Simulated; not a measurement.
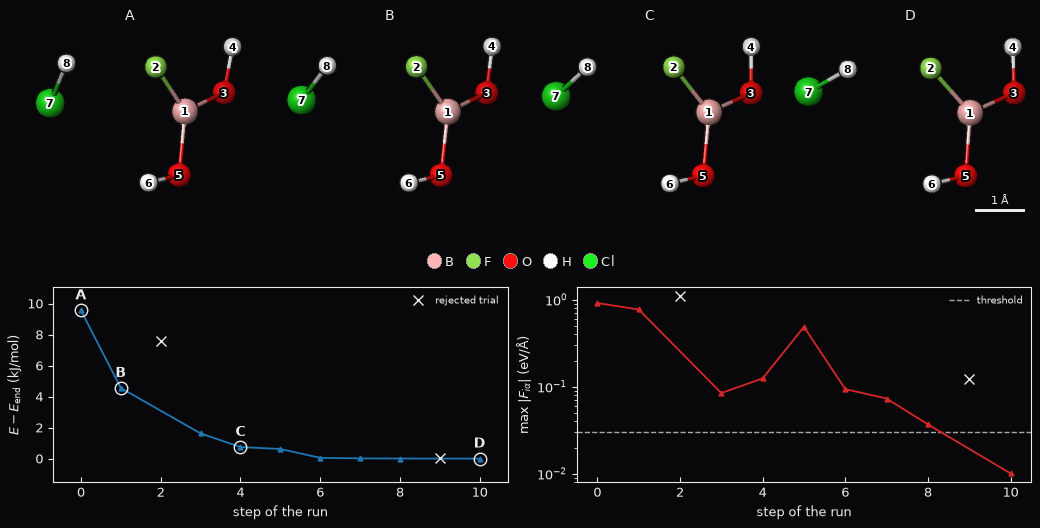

Frames of a relaxation of BH3O2ClF, marked on the history of the run. A ball-and-stick model, seen from a free direction.

The run was meant to prepare an end point of a later path (reaction) calculation, from a guessed geometry; whether the relaxed structure still is that end point isn't judged here.

Level of theory: RKS PBE/def2-SVP.

Input file:
```yaml
crystal:
  periodic: [false, false, false]
  atoms:
    - { symbol: B, position_ang: [-0.003333, -0.393087, -0.191809] }
    - { symbol: F, position_ang: [0.085016, -0.58655, 1.140527] }
    - { symbol: O, position_ang: [1.122491, -0.388678, -0.961482] }
    - { symbol: H, position_ang: [1.900726, -0.680717, -0.457588] }
    - { symbol: O, position_ang: [-1.219687, -0.289431, -0.793206] }
    - { symbol: H, position_ang: [-1.942595, -0.261209, -0.143495] }
    - { symbol: Cl, position_ang: [-0.103319, 2.469506, 0.903329] }
    - { symbol: H, position_ang: [0.098002, 1.445867, 1.738923] }
basis:
  gaussian: { orbitals: def2-SVP }
hamiltonian:
  xc: pbe
relax:
  f_tol: 0.03
  max_steps: 50
output:
  orbitals: {}
```

Command:
```bash
dft run input.yaml --threads 2 --pin off --max-ram 3072MiB --backend cpu --events-out ev --progress --plain --runs-dir out
```

Describe the path.

The energy falls by 9.56 kJ/mol in 8 accepted moves (10 points after the start). The largest force component goes from 0.92 to 0.01 eV/Å. The line search rejected the trial steps at points 2, 9 of the run, counted from 0. The largest move after the best rigid fit is that of Cl7, 0.51 Å. Largest moves by element: Cl 0.51 Å, O 0.25 Å, F 0.18 Å, H 0.16 Å, B 0.11 Å. Near-neighbour distances that change, for instance: Cl7–H8 1.337 → 1.302 Å, B1–F2 1.349 → 1.375 Å, B1–O3 1.364 → 1.358 Å. Cost: 9.2 s on 2 threads of Intel(R) Xeon(R) 6975P-C (Granite Rapids), on a shared host, peak memory 0.16 GiB. From step 0 to 1: Cl7 moves most (0.19 Å), energy −5.00 kJ/mol. From step 1 to 4: Cl7 moves most (0.14 Å), energy −3.81 kJ/mol. From step 4 to 10: Cl7 moves most (0.19 Å), energy −0.75 kJ/mol.

```json
{"step": "0", "E − E(0), kJ/mol": "0.00", "largest force component, eV/Å": "0.9169", "note": ""}
{"step": "1", "E − E(0), kJ/mol": "-5.00", "largest force component, eV/Å": "0.7725", "note": ""}
{"step": "2", "E − E(0), kJ/mol": "-1.96", "largest force component, eV/Å": "1.1144", "note": "rejected"}
{"step": "3", "E − E(0), kJ/mol": "-7.93", "largest force component, eV/Å": "0.0846", "note": ""}
{"step": "4", "E − E(0), kJ/mol": "-8.81", "largest force component, eV/Å": "0.1246", "note": ""}
{"step": "5", "E − E(0), kJ/mol": "-8.93", "largest force component, eV/Å": "0.4879", "note": ""}
{"step": "6", "E − E(0), kJ/mol": "-9.51", "largest force component, eV/Å": "0.0939", "note": ""}
{"step": "7", "E − E(0), kJ/mol": "-9.54", "largest force component, eV/Å": "0.0732", "note": ""}
{"step": "8", "E − E(0), kJ/mol": "-9.55", "largest force component, eV/Å": "0.0369", "note": ""}
{"step": "9", "E − E(0), kJ/mol": "-9.54", "largest force component, eV/Å": "0.1241", "note": "rejected"}
{"step": "10", "E − E(0), kJ/mol": "-9.56", "largest force component, eV/Å": "0.0101", "note": ""}
```
